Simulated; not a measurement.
**GeO (SMILES [O]=[Ge]): levels of theory compared**

Aim: a comparison of 6 runs (BLYP/STO-3G, PBE/STO-3G, SVWN5/STO-3G, UPBE/STO-3G, UCCSD(T)/STO-3G, FCI/STO-3G) of GeO. 

The results are computed with an electronic-structure code.

28 further runs of the same task are left out: 24 that didn't finish, 4 set aside as unsound or not needed.

### Step 1. The system as given

GeO: 2 atoms, total charge 0, spin state singlet. As SMILES, `[O]=[Ge]`. The Ge2–O1 distance was set to 2.028 Å, away from the relaxed value.

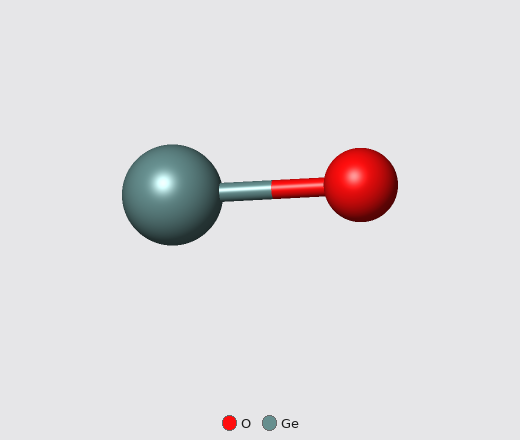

Viewed from a chosen angle; oxygen red, germanium teal.

### Step 2. The energy at BLYP/STO-3G (run 1)

The input, input.yaml:

```yaml
basis:
  gaussian:
    orbitals: STO-3G
crystal:
  periodic: [false, false, false]
  atoms:
    - {symbol: O, position_ang: [-0.000000, -0.000000, -0.428670]}
    - {symbol: Ge, position_ang: [0.000000, 0.000000, 1.599530]}
total_charge: 0
hamiltonian:
  xc: {name: BLYP}
accuracy: high
```

On the command line:

```console
$ dft run input.yaml --threads 1 --pin off --max-ram 3480MiB --events-out events.jsonl --progress --plain --runs-dir runs
```

Standard output:

```text
Warning: RAYON_NUM_THREADS=1 ignored (pool sized by the plan → 1); use --threads N
Functional definition: BLYP
  name "BLYP"
  parameter beta = 0.0042
  parameter a = 0.04918
  parameter b = 0.132
  parameter c = 0.2533
  parameter d = 0.349
  exchange = b88_x(beta = beta)
  correlation = lyp_c(a = a, b = b, c = c, d = d)
294 factors; integrals over basis functions are off by at most 2.3e-8 eV
mean field evaluation 1: about -57505.3440 eV, gradient 2.4e2 eV
mean field evaluation 2: about -57703.2808 eV, gradient 4.9e1 eV
mean field evaluation 4: about -57715.6808 eV, gradient 8.1e1 eV
mean field evaluation 8: about -57750.3470 eV, gradient 1.3e2 eV
mean field evaluation 16: about -57878.2066 eV, gradient 7.6e-2 eV
mean field evaluation 32: about -57878.2126 eV, gradient 3.4e-1 eV
mean field evaluation 64: about -57876.5003 eV, gradient 2.2e1 eV
mean field evaluation 96: about -57878.2124 eV, gradient 4.8e-1 eV
mean field evaluation 128: about -57869.2010 eV, gradient 1.8e1 eV
mean field evaluation 160: about -57835.0257 eV, gradient 2.8e-4 eV
mean field evaluation 192: about -57877.8732 eV, gradient 8.2e0 eV
mean field evaluation 224: about -57871.7267 eV, gradient 7.1e0 eV
mean field evaluation 256: about -57840.2566 eV, gradient 3.2e1 eV
mean field evaluation 288: about -57700.5514 eV, gradient 9.4e1 eV
mean field evaluation 320: about -57878.1461 eV, gradient 1.2e0 eV
mean field -57878.21442529 eV, -2126.9851488666 hartree, gradient 1.5e-8 eV, S^2 0.000000; 18 other end points of the search recorded, 0 dependent functions left out
reference -57878.21445478 eV, -2126.9851499505 hartree; 20, 20 occupied and 3, 3 virtual orbitals, 294 factors
Total energy: -57878.21445478 eV, -2126.9851499505 hartree
```

It took 7.2 s on 1 thread of Arm Neoverse V2, shared host.

### Step 3. The energy at PBE/STO-3G (run 2)

The input, run.yaml:

```yaml
crystal:
  periodic: [false, false, false]
  atoms:
    - {symbol: O, position_ang: [-0.000000, -0.000000, -0.428670]}
    - {symbol: Ge, position_ang: [0.000000, 0.000000, 1.599530]}
basis:
  gaussian:
    orbitals: STO-3G
magnetization:
  spin_polarized: false
  initial_magnetization: 0
accuracy: high
hamiltonian:
  xc: pbe
```

On the command line:

```console
$ dft run run.yaml --threads 1 --pin off --max-ram 3480MiB --events-out events.jsonl --progress --plain --runs-dir runs
```

Standard output:

```text
Warning: RAYON_NUM_THREADS=1 ignored (pool sized by the plan → 1); use --threads N
Functional definition: PBE
  name "PBE"
  parameter kappa = 0.804
  parameter beta = 0.06672455060314922
  exchange = pbe_x(kappa = kappa, mu = beta*pi^2/3)
  correlation = pbe_c(beta = beta)
294 factors; integrals over basis functions are off by at most 2.3e-8 eV
mean field evaluation 1: about -57504.1280 eV, gradient 2.4e2 eV
mean field evaluation 2: about -57694.6480 eV, gradient 4.9e1 eV
mean field evaluation 4: about -57706.5363 eV, gradient 8.0e1 eV
mean field evaluation 8: about -57737.1982 eV, gradient 1.3e2 eV
mean field evaluation 16: about -57868.7742 eV, gradient 4.9e-4 eV
mean field evaluation 32: about -57504.1280 eV, gradient 2.4e2 eV
mean field evaluation 64: about -57868.7730 eV, gradient 9.6e-2 eV
mean field evaluation 96: about -57868.7741 eV, gradient 2.1e-2 eV
mean field evaluation 128: about -57861.0673 eV, gradient 1.3e-1 eV
mean field evaluation 160: about -57845.1746 eV, gradient 3.2e0 eV
mean field evaluation 192: about -57868.7744 eV, gradient 1.9e-1 eV
mean field -57868.78165234 eV, -2126.6385008545 hartree, gradient 1.6e-8 eV, S^2 0.000000; 4 other end points of the search recorded, 0 dependent functions left out
reference -57868.78165368 eV, -2126.6385009037 hartree; 20, 20 occupied and 3, 3 virtual orbitals, 294 factors
Total energy: -57868.78165368 eV, -2126.6385009037 hartree
```

Wall time 4.8 s (1 thread of Arm Neoverse V2, shared host).

Runs 3 to 4 aren't shown in full; the table further down has their settings and results.

### Step 4. The energy at UCCSD(T)/STO-3G (run 5)

The input, job.yaml:

```yaml
crystal:
  periodic: [false, false, false]
  atoms:
    - {symbol: O, position_ang: [-0.000000, -0.000000, -0.428670]}
    - {symbol: Ge, position_ang: [0.000000, 0.000000, 1.599530]}
basis:
  gaussian:
    orbitals: STO-3G
magnetization:
  spin_polarized: true
  initial_magnetization: 0
correlation:
  method: ccsd_t
  frozen_orbitals: {Ge: 9, O: 1}
accuracy: high
scf:
  omitted_lower_state_checks: [cluster_reference, increment]
```

On the command line:

```console
$ dft run job.yaml --threads 1 --pin off --max-ram 3480MiB --events-out events.jsonl --progress --plain --runs-dir runs
```

Standard output:

```text
Warning: RAYON_NUM_THREADS=1 ignored (pool sized by the plan → 1); use --threads N
[... 21 lines left out ...]
10 core orbitals not correlated: weight in the atoms' cores, before any rotation towards them, 1.000 or more for the frozen orbitals, at most 0.000 for the correlated occupied ones
[... 49 lines left out ...]
Total energy: -57840.67864499 eV, -2125.6057343833 hartree
Checks for a lower state left out: cluster_reference, increment
```

Run time: 1.5 s. Hardware: 1 thread of Arm Neoverse V2, shared host.

### Step 5. The energy at FCI/STO-3G (run 6)

The input, molecule.yaml:

```yaml
crystal:
  periodic: [false, false, false]
  atoms:
    - symbol: O
      position_ang: [-0.000000, -0.000000, -0.428670]
    - symbol: Ge
      position_ang: [0.000000, 0.000000, 1.599530]
basis:
  gaussian:
    orbitals: STO-3G
correlation:
  method: fci
  frozen_orbitals: {Ge: 9, O: 1}
accuracy: high
```

On the command line:

```console
$ dft run molecule.yaml --threads 1 --pin off --max-ram 3480MiB --events-out events.jsonl --progress --plain --runs-dir runs
```

Standard output:

```text
Warning: RAYON_NUM_THREADS=1 ignored (pool sized by the plan → 1); use --threads N
Functional definition: HF
  name "HF"
  exchange = exact_x
  correlation = 0
294 factors; integrals over basis functions are off by at most 2.3e-8 eV
mean field evaluation 1: about -57822.8624 eV, gradient 4.3e1 eV
mean field evaluation 2: about -57822.8979 eV, gradient 4.3e1 eV
mean field evaluation 4: about -57834.1099 eV, gradient 1.2e1 eV
mean field evaluation 8: about -57834.7305 eV, gradient 9.8e-1 eV
mean field evaluation 16: about -57834.7248 eV, gradient 9.0e-8 eV
mean field evaluation 32: about -57833.4740 eV, gradient 8.7e0 eV
mean field -57834.72476035 eV, -2125.3869331586 hartree, gradient 9.0e-8 eV, S^2 0.000000; 2 other end points of the search recorded, 0 dependent functions left out; unrestricted orbitals would lower it
mean field evaluation 64: about -57837.4892 eV, gradient 2.2e0 eV
unrestricted determinant -57837.66275522 eV, -2125.4949024785 hartree, S^2 1.0565
10 core orbitals not correlated: weight in the atoms' cores, before any rotation towards them, 1.000 or more for the frozen orbitals, at most 0.000 for the correlated occupied ones
reference -57834.72476035 eV, -2125.3869331586 hartree; 10, 10 occupied and 3, 3 virtual orbitals, 294 factors
state -57840.81204114 eV, -2125.6106366014 hartree
Total energy: -57840.81204114 eV, -2125.6106366014 hartree
```

Run time: 0.7 s. Hardware: 1 thread of Arm Neoverse V2, shared host.

### Step 6. Overview of the runs

| run | level | frozen core orbitals | energy (Eh) | wall time |
| --- | --- | --- | --- | --- |
| 1 | BLYP/STO-3G | – | -2126.985150 | 7.2 s |
| 2 | PBE/STO-3G | – | -2126.638501 | 4.8 s |
| 3 | SVWN5/STO-3G | – | -2123.184661 | 3 s |
| 4 | UPBE/STO-3G | – | -2126.640600 | 7.5 s |
| 5 | UCCSD(T)/STO-3G | 10 | -2125.605734 | 1.5 s |
| 6 | FCI/STO-3G | 10 | -2125.610637 | 0.7 s |

### Step 7. Summary of results

| quantity | value |
| --- | --- |
| run 6: total energy | -2125.61064 Eh |
| run 6: correlation energy (10 core orbitals frozen) | -223.7 mEh |

What this shows: Against full CI in this basis: UCCSD(T) +4.9 mEh. Totals of different functionals can't be ranked against each other. In runs 1, 2, 3, 4, 5, 6 the basis is minimal, so the values are rough. Spin contamination of the reference: run 5 ⟨S²⟩ = 1.06, run 4 ⟨S²⟩ = 0.37. Where it is this large, the reference is a mixture of spin states, and values that rest on it are in doubt. All runs together took 25 s, the longest 7.5 s.
